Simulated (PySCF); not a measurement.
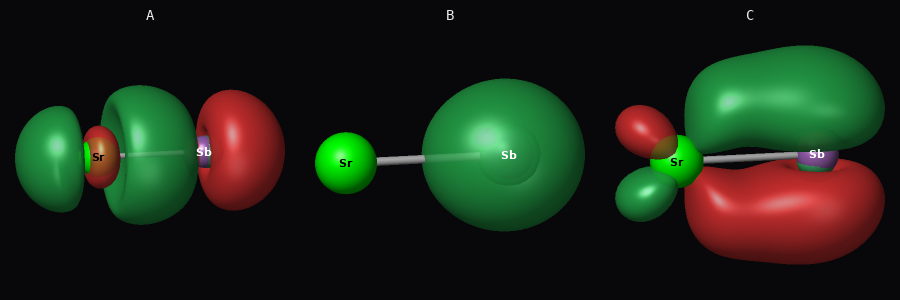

SrSb (charge +1, triplet). Three frontier β-spin orbitals, each drawn at the value that holds 80 % of its norm (green and red are the two phases), in no order; of a degenerate pair one member is drawn.

Core potentials replace the inner electrons of Sr and Sb.

Theory: PySCF 2.14.0, PBE0/def2-SVP, non-relativistic Hamiltonian with scalar-relativistic core potentials where named, at a bond length of 3.146 Å.

**Name the orbitals and rank them from lowest to highest energy.**

Orbital B: σ, occupied in this spin, −16.50 eV; mainly on Sb (95 %).
Orbital A: σ, occupied in this spin, −9.34 eV; shared between the atoms (Sr 35 %, Sb 65 %).
Orbital C: π, empty in this spin, −6.67 eV; mainly on Sb (70 %).
